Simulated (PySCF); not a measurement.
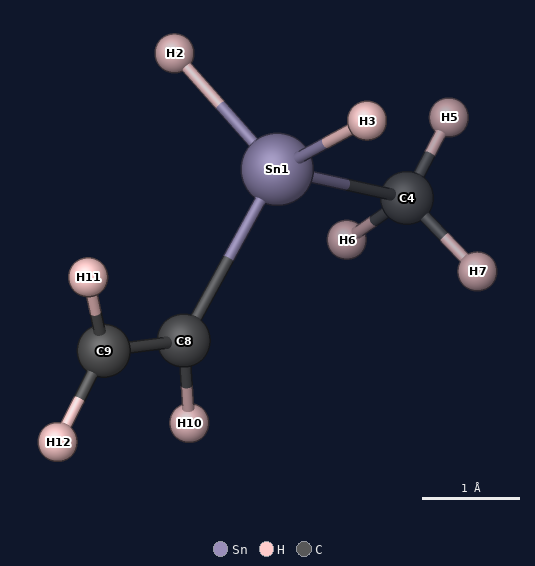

*The input geometry (ball-and-stick view, seen at a tilt; atoms are numbered from 1 in the order of the input). Sticks mark near contacts.*

Geometry relaxation, with input and output: C3H8Sn

C3H8Sn (SnH2Me(vinyl)), SMILES [H][Sn]([H])([CH3])[CH]=C, computed with PBE0-D3(BJ)/def2-SVP geometry optimisation, gas phase (PySCF 2.14.0).

It belongs to a series of runs on one base structure; here: one ligand: Cl to vinyl.

What the program printed
```
step   0  E = -333.11900781  max force = 0.078968
step   1  E = -333.14242169  max force = 0.013481
step   2  E = -333.14391878  max force = 0.004779
step   3  E = -333.14414133  max force = 0.002013
step   4  E = -333.14417587  max force = 0.000814
step   5  E = -333.14418865  max force = 0.000419
optimisation converged
```

Trajectory as extended XYZ (Å, eV, eV/Å), 6 frames, from step=0 to step=5
```
12
Properties=species:S:1:pos:R:3:forces:R:3 step=0 energy=-9064.62991
Sn    0.6478    0.3751    0.4515   -2.1422   1.7176  -0.0570
H     0.6506    0.4441    2.1100   -0.0407  -0.0650   0.8922
H     2.1331    0.4414   -0.0742    2.4317  -0.0525  -0.8336
C    -0.3192    2.2396   -0.2751   -4.0607  -3.8720   0.2229
H     0.0463    3.1007    0.1050    1.8054   3.2160   1.5002
H    -1.4693    2.2425    0.0396    2.2019  -0.1990  -0.4748
H    -0.3555    2.2788   -1.3464    0.2512  -0.0026  -1.0074
C    -0.3538   -1.3070   -0.2652   -1.3594   0.5637  -0.1599
C     0.0324   -2.5374   -0.0082   -0.7544  -0.9591  -1.0706
H    -1.3354   -1.1782   -0.7554    0.3330   0.0798  -0.1159
H     0.9269   -2.7748    0.4852    1.6347  -0.3298   0.9876
H    -0.4884   -3.4077   -0.4159   -0.3005  -0.0971   0.1163
12
Properties=species:S:1:pos:R:3:forces:R:3 step=1 energy=-9065.26704
Sn    0.6258    0.4613    0.4565    0.6932  -0.2496   0.0567
H     0.6094    0.5192    2.1956    0.0371  -0.1042  -0.2694
H     2.2963    0.5098   -0.1175   -0.5308  -0.1211   0.2400
C    -0.3616    2.1957   -0.2639   -0.6159   0.1945  -0.1951
H     0.0581    3.1240    0.1464    0.1500  -0.0302  -0.0936
H    -1.4188    2.1568    0.0394   -0.0210  -0.0152   0.0728
H    -0.3598    2.2171   -1.3641    0.1812   0.1056   0.0376
C    -0.3882   -1.3040   -0.2651    0.0426  -0.1258   0.1803
C     0.0136   -2.5639   -0.0553    0.1388   0.1446   0.0210
H    -1.3422   -1.1623   -0.7888   -0.0121   0.0993  -0.0109
H     0.9553   -2.8050    0.4561   -0.0738   0.0218   0.0070
H    -0.5724   -3.4314   -0.3883    0.0106   0.0804  -0.0462
12
Properties=species:S:1:pos:R:3:forces:R:3 step=2 energy=-9065.30777
Sn    0.6232    0.4425    0.4550    0.1634   0.2458  -0.1183
H     0.6239    0.4634    2.1757    0.0120  -0.0267  -0.0211
H     2.2657    0.4410   -0.1038   -0.1938  -0.0383   0.0842
C    -0.3827    2.2103   -0.2727   -0.0706  -0.0411  -0.0010
H     0.0726    3.1276    0.1323    0.0355  -0.0966  -0.0640
H    -1.4363    2.1867    0.0385   -0.0357  -0.0206   0.0578
H    -0.3620    2.2421   -1.3726    0.0969   0.0198   0.0433
C    -0.3997   -1.2996   -0.2554    0.0248  -0.0724   0.1171
C     0.0304   -2.5477   -0.0459    0.0052  -0.0022  -0.0372
H    -1.3511   -1.1524   -0.7834    0.0260  -0.0146  -0.0198
H     0.9661   -2.7770    0.4820   -0.0647   0.0496  -0.0345
H    -0.5348   -3.4195   -0.3988    0.0009  -0.0027  -0.0066
12
Properties=species:S:1:pos:R:3:forces:R:3 step=3 energy=-9065.31383
Sn    0.6223    0.4560    0.4590   -0.0281   0.0080   0.0065
H     0.6338    0.4707    2.1745   -0.0016   0.0025   0.0558
H     2.2441    0.4329   -0.0904    0.0845  -0.0054  -0.0282
C    -0.3900    2.2031   -0.2758   -0.0395   0.0252  -0.0016
H     0.0838    3.1146    0.1174   -0.0182  -0.0311  -0.0115
H    -1.4433    2.1842    0.0428    0.0384   0.0151  -0.0096
H    -0.3522    2.2288   -1.3742    0.0007   0.0014   0.0068
C    -0.3961   -1.2951   -0.2358   -0.1035  -0.0088  -0.0217
C     0.0275   -2.5476   -0.0512    0.0945   0.0248   0.0184
H    -1.3432   -1.1437   -0.7695   -0.0164   0.0094  -0.0177
H     0.9634   -2.7721    0.4742   -0.0108  -0.0504  -0.0058
H    -0.5346   -3.4146   -0.4201    0.0000   0.0094   0.0086
12
Properties=species:S:1:pos:R:3:forces:R:3 step=4 energy=-9065.31477
Sn    0.6203    0.4565    0.4611   -0.0206  -0.0132   0.0203
H     0.6326    0.4722    2.1806   -0.0017   0.0021   0.0006
H     2.2454    0.4280   -0.0901    0.0336  -0.0038  -0.0103
C    -0.3903    2.2034   -0.2768   -0.0001   0.0161  -0.0066
H     0.0866    3.1133    0.1141   -0.0080  -0.0017  -0.0010
H    -1.4424    2.1891    0.0420    0.0046   0.0077  -0.0016
H    -0.3510    2.2272   -1.3750   -0.0043  -0.0022  -0.0023
C    -0.4036   -1.2945   -0.2347    0.0252   0.0181   0.0297
C     0.0324   -2.5433   -0.0507   -0.0350  -0.0316  -0.0419
H    -1.3512   -1.1460   -0.7694    0.0051  -0.0115   0.0073
H     0.9677   -2.7798    0.4700    0.0042   0.0366   0.0084
H    -0.5311   -3.4089   -0.4199   -0.0029  -0.0166  -0.0025
12
Properties=species:S:1:pos:R:3:forces:R:3 step=5 energy=-9065.31512
Sn    0.6195    0.4546    0.4637   -0.0046   0.0108  -0.0013
H     0.6319    0.4721    2.1844   -0.0017   0.0016  -0.0169
H     2.2481    0.4228   -0.0892   -0.0157  -0.0034   0.0074
C    -0.3892    2.2047   -0.2778    0.0215  -0.0139  -0.0018
H     0.0882    3.1146    0.1115    0.0040   0.0034   0.0012
H    -1.4410    2.1938    0.0406   -0.0126  -0.0015   0.0065
H    -0.3508    2.2266   -1.3761    0.0012  -0.0040  -0.0018
C    -0.4073   -1.2957   -0.2325    0.0039   0.0063   0.0081
C     0.0309   -2.5446   -0.0535    0.0026   0.0076  -0.0102
H    -1.3557   -1.1473   -0.7656   -0.0002  -0.0016   0.0081
H     0.9692   -2.7704    0.4667    0.0002  -0.0079   0.0012
H    -0.5283   -3.4140   -0.4213    0.0014   0.0025  -0.0005
```

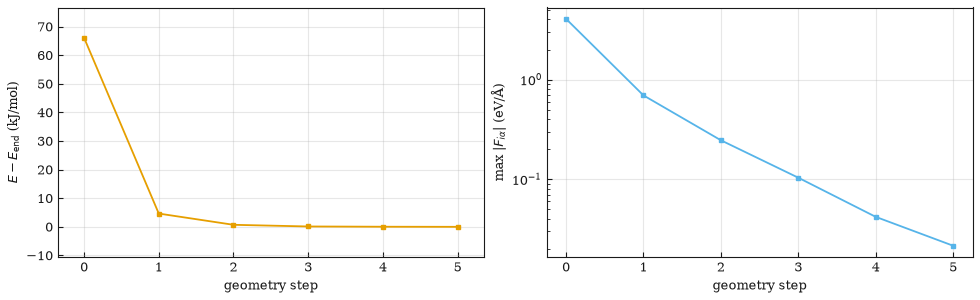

*Progress of the relaxation, step by step (steps are counted from 0).*

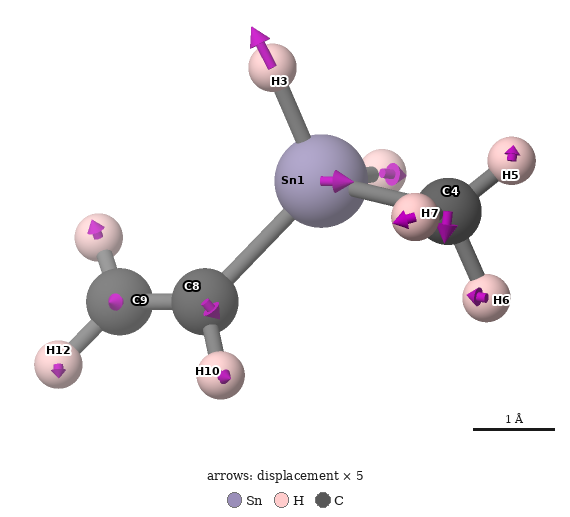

*The starting structure with the displacements as pink arrows, magnified 5 times (ball-and-stick view, seen at a tilt). The two geometries are laid on each other by the best rigid fit.*

The atom that moves furthest after the best rigid fit is H3 (0.12 Å). By element the largest moves are H 0.12 Å, Sn 0.09 Å, C 0.08 Å. Among the contacts that change: Sn1–H3 1.577 → 1.720 Å, C4–H6 1.192 → 1.099 Å, C4–H5 1.010 → 1.099 Å, Sn1–C4 2.222 → 2.152 Å. Among the angles that change: H6–C4–H7 103.4° → 108.9°, Sn1–C4–H5 115.8° → 110.3°, H3–Sn1–C4 105.4° → 110.4°. Over 5 geometry steps the energy falls by 66.1 kJ/mol. The largest force component goes from 4.1 to 0.021 eV/Å. (Atoms are counted from 1 in the order of the input.)

This output came from the following input.

The input
```
{"job": {"xc": "PBE0", "basis": "def2-SVP", "d3": "d3bj", "grid": 1, "maxiter": 30, "shake": 0.03, "kind": "geom"}, "charge": 0, "multiplicity": 1}
Sn     0.647820     0.375150     0.451500
H      0.650650     0.444050     2.110010
H      2.133060     0.441370    -0.074200
C     -0.319230     2.239620    -0.275080
H      0.046310     3.100710     0.105000
H     -1.469260     2.242530     0.039630
H     -0.355490     2.278820    -1.346400
C     -0.353810    -1.306980    -0.265210
C      0.032410    -2.537360    -0.008190
H     -1.335430    -1.178240    -0.755380
H      0.926870    -2.774760     0.485240
H     -0.488440    -3.407680    -0.415940
```

The first line tells a small driver script what to run in PySCF; the rest is the geometry in Å.

Launched with:
```bash
OMP_NUM_THREADS=1 python <driver script> task.json out
```

Results in brief

- outcome: converged
- total energy: −333.144189 hartree
- dipole moment: 0.67 D
- point group: C1
- hardware: 1 CPU thread, shared host
- wall time: 47 s
- peak memory: 0.42 GiB

Hardware used: one thread of Arm Neoverse N1. The machine was shared with other jobs.
